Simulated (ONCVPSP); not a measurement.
**Pseudopotential generation, with input and output: Re**

System: rhenium (Re, Z = 75), core [Xe] 4f14, reference valence 5d5.5 6s1.5, valence charge 7.
Method: ONCV potential, PBEsol, scalar-relativistic, made with ONCVPSP 4.0.1.

### Outcome

- outcome: ended with an error
- hardware: 1 CPU thread, shared host

### What went wrong

The generator stopped with the message “ERROR pspot: first pseudo wave function has node, program will stop”. In words: the optimised pseudo-wave of the first projector has a node, so the radial equation cannot be inverted for a potential. It was at work on the s channel when it stopped.

### Input file
```
# ATOM AND REFERENCE CONFIGURATION
# atsym  z   nc   nv     iexc    psfile
  Re 75.00   12    2  -116133      upf
#
#   n    l    f
    1    0    2.00
    2    0    2.00
    2    1    6.00
    3    0    2.00
    3    1    6.00
    3    2   10.00
    4    0    2.00
    4    1    6.00
    4    2   10.00
    4    3   14.00
    5    0    2.00
    5    1    6.00
    5    2    5.50
    6    0    1.50
#
# PSEUDOPOTENTIAL AND OPTIMIZATION
# lmax
    2
#
#   l,   rc,      ep,       ncon, nbas, qcut
    0    2.20    0.00    3    6    3.70
    1    2.60    0.32    3    7    3.10
    2    2.60    0.00    4    9    5.00
#
# LOCAL POTENTIAL
# lloc, lpopt,  rc(5),   dvloc0
    4    5    2.10    0.00
#
# VANDERBILT-KLEINMAN-BYLANDER PROJECTORs
# l, nproj, debl
    0    1    1.10
    1    2    0.40
    2    1    1.60
#
# MODEL CORE CHARGE
# icmod, fcfact, rcfact
    3    4.75    1.65
#
# LOG DERIVATIVE ANALYSIS
# epsh1, epsh2, depsh
   -2.00    5.00    0.02
#
# OUTPUT GRID
# rlmax, drl
    6.00    0.01
#
# TEST CONFIGURATIONS
# ncnf
    4
# nvcnf
#   n    l    f
    2
    5    2    5.00
    6    0    2.00
#
    2
    5    2    5.00
    6    0    1.00
#
    2
    5    2    5.00
    6    0    0.00
#
    3
    5    2    5.00
    6    0    1.00
    6    1    1.00
#
```

Command:
```bash
oncvpsp.x < Re.dat > Re.out
```

### Log (extracts)
```
ONCVPSP  (Optimized Norm-Conservinng Vanderbilt PSeudopotential)
scalar-relativistic version 4.0.1

#   n    l    f        energy (Ha)
    1    0    2.00    -2.6327322E+03
    2    0    2.00    -4.5643837E+02
    2    1    6.00    -3.9833230E+02
    3    0    2.00    -1.0563326E+02
    3    1    6.00    -8.8503466E+01
    3    2   10.00    -6.9086822E+01
    4    0    2.00    -2.1998559E+01
    4    1    6.00    -1.6380070E+01
    4    2   10.00    -9.3347368E+00
    4    3   14.00    -1.5137096E+00
    5    0    2.00    -3.0931394E+00
    5    1    6.00    -1.6898873E+00
    5    2    5.50    -1.7212732E-01
    6    0    1.50    -2.0743585E-01

Reference configufation results
  iterations    28
  all-electron total energy (Ha)   -1.66873683D+04

Begin loop to  construct optimized pseudo wave functions
and semi-local pseudopoentials for all angular momenta

Calculating optimized projector #   1

 for l=   0

    Fraction of norm inside rc  0.207114
    Optimizing pswf for qcut=   3.69 a_B^-1,  ecut=   6.82 Ha
    Residual kinetic energy error=  5.13D-05 Ha
 ERROR pspot:  first pseudo wave function has node,          program will stop
 ERROR pspot: try changing psp parameters for this l
```

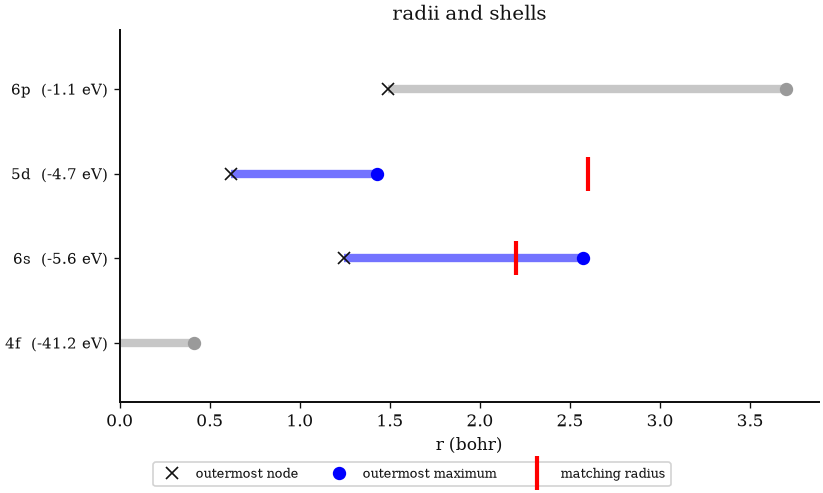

**Figure 1.** Outer shells of the all-electron reference atom: each bar runs from the outermost node (or the nucleus) to the outermost maximum of u(r); the tick is the radius chosen for the pseudo-wave. Shells without a tick have no pseudo-wave of their own. Levels, nodes and maxima are from ld1.x, scalar-relativistic.

- Radii against the shells: 6s: 2.20 bohr, between node and maximum; 5d: 2.60 bohr, outside the maximum.

Timing: the ONCVPSP run behind this lasted 0.32 s of wall time on one thread (processor not recorded).
